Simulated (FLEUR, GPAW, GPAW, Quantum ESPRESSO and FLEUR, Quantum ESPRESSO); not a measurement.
## Cross-check of the magnetic orders of MnGaAs2 (GaAs8x111 Mn2 nn)

The same cells, starting moments, k meshes and smearing of MnGaAs2 (GaAs8x111 Mn2 nn) go to GPAW, Quantum ESPRESSO and FLEUR. The programs differ in their basis and their treatment of the core. How much does that matter?

Program: GPAW, Quantum ESPRESSO and FLEUR. Level of theory: PBE, collinear spins, no spin–orbit coupling, Fermi–Dirac smearing of 0.05 eV. Results are calculated unless marked as measured.

**1. The structure**

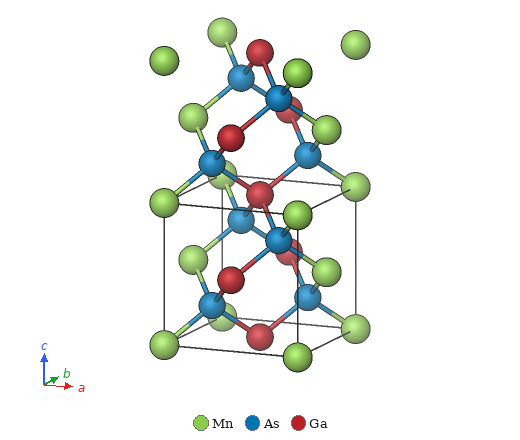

Start, viewed slightly off an axis; manganese green, arsenic blue, gallium red. 1×1×2 cells are drawn. Bonds to atoms that aren't drawn are left out. Some periodic images of atoms are drawn too.

The cell is a made-up one and need not be a known phase.

**2. Parallel start in GPAW**

Plane waves with the program's own PAW setups, which fix its choice of frozen core and projectors.

order1.py

```python
import json
import numpy as np
from ase import Atoms
from ase.parallel import paropen, parprint
from gpaw import GPAW

atoms = Atoms(['Mn', 'As', 'Mn', 'As', 'Ga', 'As', 'Ga', 'As'],
    cell=[[5.653, 0.0, 0.0],
         [0.0, 5.653, 0.0],
         [0.0, 0.0, 5.653]],
    scaled_positions=[[0.0, 0.0, 0.0],
         [0.25, 0.25, 0.25],
         [0.0, 0.5, 0.5],
         [0.25, 0.75, 0.75],
         [0.5, 0.0, 0.5],
         [0.75, 0.25, 0.75],
         [0.5, 0.5, 0.0],
         [0.75, 0.75, 0.25]],
    pbc=True,
    magmoms=[4.5, 0.0, 4.5, 0.0, 0.0, 0.0, 0.0, 0.0])
atoms.calc = GPAW(mode={'name': 'pw', 'ecut': 450},
    xc='PBE',
    kpts={'size': (5, 5, 5), 'gamma': True},
    occupations={'name': 'fermi-dirac', 'width': 0.05},
    convergence={'density': 1e-05, 'energy': 1e-05},
    maxiter=200,
    mixer={'name': 'pulay', 'beta': 0.05, 'nmaxold': 6, 'weight': 50},
    symmetry={'tolerance': 1e-4},
    txt='order1.txt')
e = atoms.get_potential_energy(force_consistent=True)
res = {'free_energy': e, 'energy_sigma0': atoms.get_potential_energy(), 'fermi_energy': atoms.calc.get_fermi_level()}
res['moments'] = atoms.get_magnetic_moments().tolist()
res['total'] = atoms.get_magnetic_moment()
parprint('site moments (muB):', np.round(res['moments'], 3))
parprint(f"total moment: {res['total']:.3f} muB")
parprint(f'free energy: {e:.6f} eV')
atoms.calc.write('order1.gpw')
with paropen('results.json', 'w') as f:
    json.dump(res, f)
```

On the command line:

```bash
$ OMP_NUM_THREADS=1 mpirun -n 4 gpaw python order1.py > order1.log
```

Numbers of over 12 decimals in the logs are rounded to 6 here.

The program printed:

```text
site moments (muB): [ 3.616 -0.063  3.616 -0.063  0.06  -0.063  0.06  -0.063]
total moment: 7.956 muB
free energy: -44.251101 eV

--- order1.txt ---
Input parameters:
  mode=PW(ecut=450),
  convergence={'density': 1e-05, 'energy': 1e-05},
  kpts=MonkhorstPack(size=(5, 5, 5), gamma=True),
  maxiter=200,
  mixer=Pulay(name='pulay', nmaxold=6, beta=0.05, weight=50, sigma=0.015, g_ss=None),
  occupations=Occupations(name='fermi-dirac', width=0.05),
  symmetry=Symmetry(tolerance=0.0001),
  xc=XC(name='PBE')

Diagonalizing LCAO Hamiltonian
Converting LCAO to pw mode
    .-------------.
   /|             |
  / |  As         |
 *  |             |
 |  |       As    |
 |Mn|             |
 |  |   Ga    As  |
 |  .-------------.
 | / As          /
 |/      Ga     /
 Mn------------*

Atoms  # Å, Bohr magnetons
|   | symbol |        x |        y |        z |    initial magnetic moments |
|---|--------|----------|----------|----------|-----------------------------|
| 0 |     Mn | 0.000000 | 0.000000 | 0.000000 | ( 0.0000,  0.0000,  4.5000) |
| 1 |     As | 1.413250 | 1.413250 | 1.413250 | ( 0.0000,  0.0000,  0.0000) |
| 2 |     Mn | 0.000000 | 2.826500 | 2.826500 | ( 0.0000,  0.0000,  4.5000) |
| 3 |     As | 1.413250 | 4.239750 | 4.239750 | ( 0.0000,  0.0000,  0.0000) |
| 4 |     Ga | 2.826500 | 0.000000 | 2.826500 | ( 0.0000,  0.0000,  0.0000) |
| 5 |     As | 4.239750 | 1.413250 | 4.239750 | ( 0.0000,  0.0000,  0.0000) |
| 6 |     Ga | 2.826500 | 2.826500 | 0.000000 | ( 0.0000,  0.0000,  0.0000) |
| 7 |     As | 4.239750 | 4.239750 | 1.413250 | ( 0.0000,  0.0000,  0.0000) |

Number of symmetries: 8

BZ-sampling:
[...]
Energy contributions:
  Kinetic:          92.177651
  Coulomb:         -82.608316
  Zero:              0.336953
  External:          0.000000
  Xc:              -54.143177
  Entropy:          -0.014211
  Spinorbit:         0.000000
  ----------------------------
  Free energy:     -44.251101
  Extrapolated:    -44.243995

dipole moment: (-25.342928, -27.117056, -27.117056)  # |e|*Ang

Total magnetic moment: (0.000000, 0.000000, 7.955707)

Local magnetic moments
|        x |        y |         z |
|----------|----------|-----------|
| 0.000000 | 0.000000 |  3.616424 |  # Mn   0
| 0.000000 | 0.000000 | -0.063133 |  # As   1
| 0.000000 | 0.000000 |  3.616424 |  # Mn   2
| 0.000000 | 0.000000 | -0.063133 |  # As   3
| 0.000000 | 0.000000 |  0.060296 |  # Ga   4
| 0.000000 | 0.000000 | -0.063133 |  # As   5
| 0.000000 | 0.000000 |  0.060296 |  # Ga   6
| 0.000000 | 0.000000 | -0.063133 |  # As   7

Fermi level: 4.787
Eigenvalues  # (at kpt = [0.000, 0.000, 0.000])
| band index |      eig [eV] | occ [0-1] |      eig [eV] | occ [0-1] |
|------------|---------------|-----------|---------------|-----------|
|          0 |       -76.571 |     1.000 |       -72.575 |     1.000 |
|        ... |               |           |               |           |
|         20 |         1.809 |     1.000 |         3.007 |     1.000 |
|         21 |         1.871 |     1.000 |         3.243 |     1.000 |
|         22 |         2.050 |     1.000 |         3.466 |     1.000 |
|         23 |         2.122 |     1.000 |         3.466 |     1.000 |
[...]
|         33 |         6.426 |     0.000 |         7.879 |     0.000 |
|         34 |         6.426 |     0.000 |         7.879 |     0.000 |
|         35 |         7.253 |     0.000 |         8.180 |     0.000 |
|        ... |               |           |               |           |
|         42 |         9.992 |     0.000 |        10.654 |     0.000 |

No gap
No difference between direct/indirect transitions

[key lines of the parts left out:]
Converged in 26 steps
```

Spin moment in the augmentation sphere by atom:

```
atom  spin moment in the augmentation sphere (μB)
 Mn1                                         3.62
 As2                                        -0.06
 Mn3                                         3.62
 As4                                        -0.06
 Ga5                                         0.06
 As6                                        -0.06
 Ga7                                         0.06
 As8                                        -0.06
```

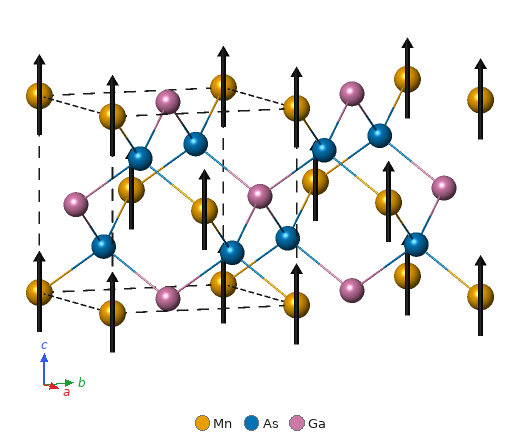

Spin moment in the augmentation sphere as arrows, the longest 3.62 μB. Up and down stand for the sign. Arrows give size and sign along the axis of quantisation, drawn up and down the page. Bonds to atoms that aren't drawn are left out. 1×2×1 cells are drawn. Some periodic images of atoms are drawn too.

The run ends ferromagnetic, with a net moment of 7.96 μB a cell.

**3. Quantum ESPRESSO (plane waves, pseudopotentials)**

Plane waves with published pseudopotentials, named in the input.

pw.in

```
&CONTROL
  calculation = 'scf'
  prefix = 'pwscf'
  outdir = './tmp'
  pseudo_dir = './pseudo'
  disk_io = 'nowf'
/
&SYSTEM
  ibrav = 0
  celldm(1) = 8
  nat = 8
  ntyp = 3
  ecutwfc = 40
  ecutrho = 280
  nbnd = 61
  occupations = 'smearing'
  smearing = 'fd'
  degauss = 0.00367493
  nspin = 2
  starting_magnetization(1) = 0.3
  starting_magnetization(2) = 0
  starting_magnetization(3) = 0
/
&ELECTRONS
  conv_thr = 1.6d-08
  electron_maxstep = 150
  mixing_beta = 0.3
/
ATOMIC_SPECIES
Mn     54.9380 mn_pbe_v1.5.uspp.F.UPF
As     74.9216 as_pbe_v1.uspp.F.UPF
Ga     69.7230 ga_pbe_v1.4.uspp.F.UPF
CELL_PARAMETERS alat
   1.3353277228137    0.0000000000000    0.0000000000000
   0.0000000000000    1.3353277228137    0.0000000000000
   0.0000000000000    0.0000000000000    1.3353277228137
ATOMIC_POSITIONS crystal
Mn      0.0000000000    0.0000000000    0.0000000000
As      0.2500000000    0.2500000000    0.2500000000
Mn      0.0000000000    0.5000000000    0.5000000000
As      0.2500000000    0.7500000000    0.7500000000
Ga      0.5000000000    0.0000000000    0.5000000000
As      0.7500000000    0.2500000000    0.7500000000
Ga      0.5000000000    0.5000000000    0.0000000000
As      0.7500000000    0.7500000000    0.2500000000
K_POINTS automatic
5 5 5 0 0 0
```

On the command line:

```bash
$ OMP_NUM_THREADS=1 mpirun -n 4 pw.x -nk 4 -in pw.in > pw.out
```

The program printed:

```text
Program PWSCF v.7.5 starts
     [... lines left out ...]
     number of atoms/cell      =            8
     [... lines left out ...]
     number of electrons       =        88.00
     number of Kohn-Sham states=           61
     kinetic-energy cutoff     =      40.0000  Ry
     charge density cutoff     =     280.0000  Ry
     scf convergence threshold =      1.6E-08
     [... lines left out ...]
      8 Sym. Ops. (no inversion) found
     [... lines left out ...]
     number of k points=    18  Fermi-Dirac smearing, width (Ry)=  0.0037
     [... lines left out ...]
     iteration # 15     ecut=    40.00 Ry     beta= 0.30
     [... lines left out ...]
     Magnetic moment per site  (integrated on atomic sphere of radius R)
     atom   1 (R=0.239)  charge= 13.0634  magn=  3.5864
     atom   2 (R=0.239)  charge=  2.7293  magn= -0.0700
     atom   3 (R=0.239)  charge= 13.0633  magn=  3.5864
     atom   4 (R=0.239)  charge=  2.7293  magn= -0.0700
     atom   5 (R=0.239)  charge= 17.0433  magn=  0.0512
     atom   6 (R=0.239)  charge=  2.7293  magn= -0.0700
     atom   7 (R=0.239)  charge= 17.0433  magn=  0.0512
     atom   8 (R=0.239)  charge=  2.7293  magn= -0.0700
     [... lines left out ...]
     the Fermi energy is     7.2115 ev
!    total energy              =   -1414.22415583 Ry
     estimated scf accuracy    <          8.1E-09 Ry
     smearing contrib. (-TS)   =      -0.00103747 Ry
     [... lines left out ...]
     total magnetization       =     7.96 Bohr mag/cell
     absolute magnetization    =     8.74 Bohr mag/cell
     convergence has been achieved in  15 iterations
   JOB DONE.
```

Wall time 75 s (4 MPI ranks of Intel Xeon at 2.60GHz (Ice Lake), shared host); peak memory 0.96 GiB.

The run ends ferromagnetic, with a net moment of 7.96 μB a cell, +0.005 μB from GPAW.

(Part 1 of 2 ends here.)

[Logs and program files are shortened in this print: banners, set-up blocks, solver, clock and traceback lines can be left out without a mark of their own.]

[Logs are printed without paths, hosts, clocks, repeated set-up lines and the standing remarks that a program may print on its own settings, such as how far it seeks lower states.]

[Hosts, paths, dates, database ids (printed as entryN), source tags and the programs' standing remarks are cut or masked in the printed files.]

[Where a cell is said to come from a database of computed structures, the database is the Materials Project.]
